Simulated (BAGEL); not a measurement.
# ROHF/6-31G(d) (density fitting with qzvpp-jkfit, spherical functions) run of C3H7O (SMILES C[C](C)O)

What is the energy change on altering one bond length of C3H7O at ROHF/6-31G* (density fitting with qzvpp-jkfit, spherical functions)? 

Program for the calculation: BAGEL 1.2.2.

2 further runs of the same task are left out: 2 set aside as unsound or not needed. Runs told in other sessions of the task aren't counted.

## (1) The molecule

C3H7O: 11 atoms, total charge 0, spin state doublet. SMILES: `C[C](C)O`. The coordinates come from a GFN2-xTB relaxation. This is one conformer, not always the lowest.

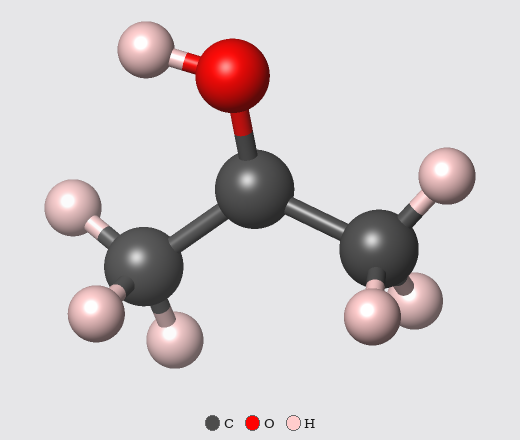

The structure, seen from a chosen angle (carbon dark grey, oxygen red, hydrogen pink).

## (2) A single-point energy at ROHF/6-31G(d) (density fitting with qzvpp-jkfit, spherical functions)

input.json reads:

```json
{ "bagel": [

{
  "title": "molecule",
  "basis": "6-31gs.json",
  "df_basis": "qzvpp-jkfit",
  "angstrom": true,
  "geometry": [
    { "atom": "C", "xyz": [   -0.512240,    0.840840,   -0.814540 ] },
    { "atom": "C", "xyz": [   -0.222720,   -0.319520,    0.070520 ] },
    { "atom": "C", "xyz": [    0.776370,   -0.221980,    1.166150 ] },
    { "atom": "O", "xyz": [   -0.412620,   -1.597650,   -0.425390 ] },
    { "atom": "H", "xyz": [   -1.476560,    0.723930,   -1.312630 ] },
    { "atom": "H", "xyz": [   -0.535700,    1.755520,   -0.226960 ] },
    { "atom": "H", "xyz": [    0.249630,    0.969330,   -1.597200 ] },
    { "atom": "H", "xyz": [    0.506210,    0.573110,    1.860260 ] },
    { "atom": "H", "xyz": [    1.782700,   -0.002090,    0.787360 ] },
    { "atom": "H", "xyz": [    0.816500,   -1.167200,    1.700450 ] },
    { "atom": "H", "xyz": [   -0.971570,   -1.554280,   -1.208020 ] }
  ]
},
{ "title": "rohf", "nopen": 1 },
{ "title": "print", "file": "orbitals.molden", "orbitals": true }

]}
```

The basis set 6-31G* is read from a file made from the Basis Set Exchange's data (not shown).

Run with:

```console
BAGEL_NUM_THREADS=1 BAGEL input.json > input.out
```

The log of the run:

```text
* using 1 threads per process

  ===============================================================
  ===============================================================

  *** Geometry ***

  { "atom" : "C", "xyz" : [     -0.967993,      1.588957,     -1.539258 ] },
  { "atom" : "C", "xyz" : [     -0.420880,     -0.603805,      0.133263 ] },
  { "atom" : "C", "xyz" : [      1.467127,     -0.419481,      2.203704 ] },
  { "atom" : "O", "xyz" : [     -0.779739,     -3.019121,     -0.803871 ] },
  { "atom" : "H", "xyz" : [     -2.790294,      1.368029,     -2.480511 ] },
  { "atom" : "H", "xyz" : [     -1.012326,      3.317452,     -0.428892 ] },
  { "atom" : "H", "xyz" : [      0.471732,      1.831768,     -3.018271 ] },
  { "atom" : "H", "xyz" : [      0.956598,      1.083021,      3.515382 ] },
  { "atom" : "H", "xyz" : [      3.368815,     -0.003950,      1.487895 ] },
  { "atom" : "H", "xyz" : [      1.542961,     -2.205688,      3.213385 ] },
  { "atom" : "H", "xyz" : [     -1.836001,     -2.937164,     -2.282827 ] },

  Number of auxiliary basis functions:      428

  Since a DF basis is specified, we compute 2- and 3-index integrals:
    o Being stored without compression. Storage requirement is 0.017 GB

  Number of basis functions:       70
  Number of electrons      :       33

    * METHOD: MOLECULE                             0.18

  *** Open-shell HF ***

  === Nuclear Repulsion ===
   125.8686580807

      * DIIS with orbital gradients will be used.

  === ROHF iteration (6-31gs.json) ===
      0       -192.30969525          0.04044586           0.07
      1       -192.44509180          0.02009550           0.07
      2       -192.47141324          0.01210523           0.07
      3       -192.48458051          0.00149457           0.07
      4       -192.48494155          0.00055535           0.07
      5       -192.48507878          0.00016760           0.07
      6       -192.48510239          0.00004337           0.07
      7       -192.48512642          0.00001750           0.07
      8       -192.48512950          0.00000783           0.07
      9       -192.48513074          0.00000233           0.07
     10       -192.48513130          0.00000099           0.07
     11       -192.48513140          0.00000039           0.07
     12       -192.48513140          0.00000012           0.07
     13       -192.48513141          0.00000006           0.07
     14       -192.48513141          0.00000002           0.07
     15       -192.48513141          0.00000001           0.07
     16       -192.48513141          0.00000000           0.07
    * SCF iteration converged.

    * S^2 (ROHF) is 0.7500

    * Permanent dipole moment:
           (    0.202150,    -0.511961,     0.380863) a.u.

    * METHOD: ROHF                                 1.23

    * METHOD: PRINT                                0.01

  ===============================================================
```

Run time: 1.6 s. Hardware: 1 thread of Arm Neoverse V1, shared host; peak memory 0.089 GiB.

## (3) The distorted shape at the same level

job.json reads:

```json
{ "bagel": [

{
  "title": "molecule",
  "basis": "6-31gs.json",
  "df_basis": "qzvpp-jkfit",
  "angstrom": "true",
  "geometry": [
    { "atom": "C", "xyz": [   -0.232747,    0.819154,   -0.423200 ] },
    { "atom": "C", "xyz": [    0.056773,   -0.341206,    0.461860 ] },
    { "atom": "C", "xyz": [    1.055863,   -0.243666,    1.557490 ] },
    { "atom": "O", "xyz": [   -0.133127,   -1.619336,   -0.034050 ] },
    { "atom": "H", "xyz": [   -1.197067,    0.702244,   -0.921290 ] },
    { "atom": "H", "xyz": [   -0.256207,    1.733834,    0.164380 ] },
    { "atom": "H", "xyz": [    0.529123,    0.947644,   -1.205860 ] },
    { "atom": "H", "xyz": [    0.785703,    0.551424,    2.251600 ] },
    { "atom": "H", "xyz": [    2.062193,   -0.023776,    1.178700 ] },
    { "atom": "H", "xyz": [    1.095993,   -1.188886,    2.091790 ] },
    { "atom": "H", "xyz": [   -0.971570,   -1.554280,   -1.208020 ] }
  ]
},
{
  "title": "rohf",
  "nopen": 1
},
{
  "title": "print",
  "file": "orbitals.molden",
  "orbitals": "true"
}

]}
```

The basis set 6-31G* is read from a file made from the Basis Set Exchange's data (not shown).

Run with:

```console
BAGEL_NUM_THREADS=1 BAGEL job.json > job.out
```

The log of the run:

```text
* using 1 threads per process

  ===============================================================
  ===============================================================

  *** Geometry ***

  { "atom" : "C", "xyz" : [     -0.439828,      1.547977,     -0.799732 ] },
  { "atom" : "C", "xyz" : [      0.107285,     -0.644786,      0.872789 ] },
  { "atom" : "C", "xyz" : [      1.995292,     -0.460462,      2.943230 ] },
  { "atom" : "O", "xyz" : [     -0.251574,     -3.060102,     -0.064345 ] },
  { "atom" : "H", "xyz" : [     -2.262129,      1.327049,     -1.740986 ] },
  { "atom" : "H", "xyz" : [     -0.484161,      3.276471,      0.310633 ] },
  { "atom" : "H", "xyz" : [      0.999898,      1.790788,     -2.278745 ] },
  { "atom" : "H", "xyz" : [      1.484763,      1.042040,      4.254907 ] },
  { "atom" : "H", "xyz" : [      3.896980,     -0.044930,      2.227420 ] },
  { "atom" : "H", "xyz" : [      2.071127,     -2.246669,      3.952910 ] },
  { "atom" : "H", "xyz" : [     -1.836001,     -2.937164,     -2.282827 ] },

  Number of auxiliary basis functions:      428

  Since a DF basis is specified, we compute 2- and 3-index integrals:
    o Being stored without compression. Storage requirement is 0.017 GB

  Number of basis functions:       70
  Number of electrons      :       33

    * METHOD: MOLECULE                             0.18

  *** Open-shell HF ***

  === Nuclear Repulsion ===
   123.8979331216

      * DIIS with orbital gradients will be used.

  === ROHF iteration (6-31gs.json) ===
      0       -192.15804258          0.04388316           0.07
      1       -192.29204582          0.03028236           0.07
      2       -192.32956493          0.02387656           0.07
      3       -192.38055297          0.00199409           0.07
      4       -192.38128781          0.00089084           0.07
      5       -192.38155621          0.00027170           0.07
      6       -192.38161814          0.00008371           0.07
      7       -192.38165152          0.00003462           0.07
      8       -192.38165741          0.00001536           0.07
      9       -192.38165952          0.00000695           0.07
     10       -192.38166054          0.00000406           0.07
     11       -192.38166080          0.00000233           0.07
     12       -192.38166089          0.00000115           0.07
     13       -192.38166092          0.00000057           0.07
     14       -192.38166095          0.00000026           0.07
     15       -192.38166094          0.00000012           0.07
     16       -192.38166095          0.00000006           0.07
     17       -192.38166095          0.00000003           0.07
     18       -192.38166095          0.00000001           0.07
     19       -192.38166095          0.00000001           0.07
    * SCF iteration converged.

    * S^2 (ROHF) is 0.7500

    * Permanent dipole moment:
           (    0.225641,    -0.537087,     0.416537) a.u.

    * METHOD: ROHF                                 1.43

    * METHOD: PRINT                                0.01

  ===============================================================
```

It took 1.8 s on 1 thread of Arm Neoverse V1, shared host; peak memory 0.089 GiB.

## (4) What came out

At ROHF/6-31G* (density fitting with qzvpp-jkfit, spherical functions):

| quantity | value |
| --- | --- |
| first shape: total energy | -192.48513 Eh |
| first shape: dipole moment | 1.70 D |
| first shape: ⟨S²⟩ | 0.750 |
| distorted shape: total energy | -192.38166 Eh |
| distorted shape: dipole moment | 1.82 D |
| distorted shape: ⟨S²⟩ | 0.750 |
| energy change with the O4–H11 bond stretched from 0.963 to 1.444 Å | 2.816 eV |

**Reading.** With the O4–H11 bond stretched from 0.963 to 1.444 Å the energy rises by 2.82 eV (272 kJ/mol). The first shape isn't relaxed at this level, so the change isn't measured from a minimum.
